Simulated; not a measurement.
# Fe interstitial in Si: how the atoms around it move

A Fe interstitial in Si, a crystal with space group Fd3̄m: charge state +1, in a supercell of 65 atoms whose total spin moment was set to 3 μB. The atoms were relaxed with r²SCAN+U.

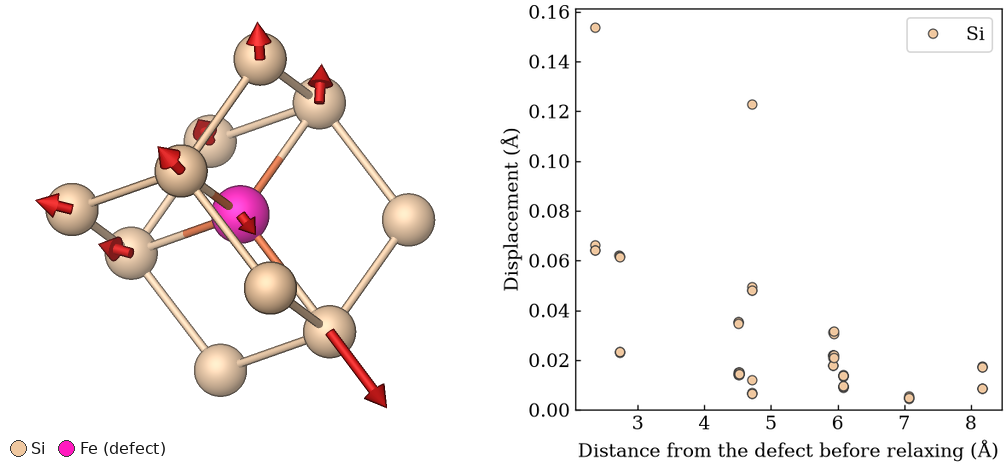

Left: the surroundings of the defect before relaxing, with arrows 10 times as long as the displacements. Right: how far each other atom moves.

The nearest neighbours of the Fe atom are four Si. Their distance from it grows from 2.36 to 2.44 Å on average. The largest displacement of another atom is 0.15 Å; beyond 5.4 Å, half the shortest distance between a defect and its periodic image, no atom moves by more than 0.04 Å.

Cost of the run (relaxation of atoms, r2SCAN+U, spin-polarised, FeSi64, 65 atoms, charge +1, k-mesh 1×1×1, cutoff 500 eV): 9.3 min of wall time on 4 threads of Arm Neoverse V2, shared host.
